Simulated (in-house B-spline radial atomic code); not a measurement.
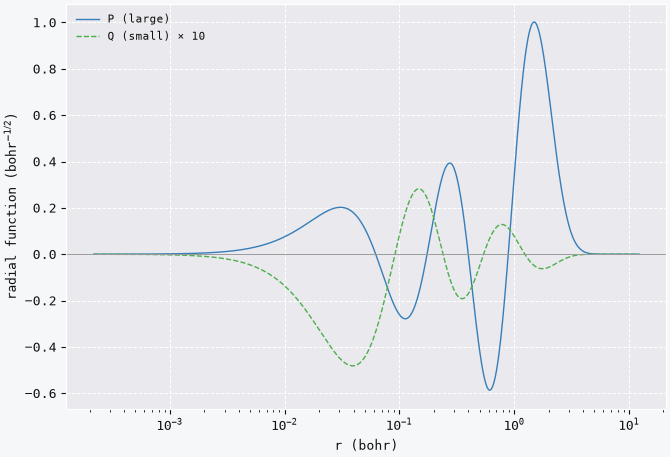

System: the uranium ion U¹⁰⁺, configuration [Xe] 4f14 5d10 6s2 6p1 6g1 (open shells shared over both j by 2j + 1). Level of theory: Dirac-Hartree-Fock, average of configuration, Fermi nucleus, basis-set limit. Computed with an in-house B-spline radial code.

The plot shows the large and small radial components of the 6p3/2 spinor.

Q: Describe it and give its main numbers.

Answer: The spinor has κ = −2: the large component has l = 1 and 4 radial nodes (r = 0.0623, 0.175, 0.399 and 0.890 bohr), the small one has l = 2. The small component carries 0.029 % of the norm; ⟨r⟩ = 1.55 bohr and the eigenvalue is −150.8 eV.

Cost: the run behind this took 2.3 s (wall time) on one thread (processor not recorded).
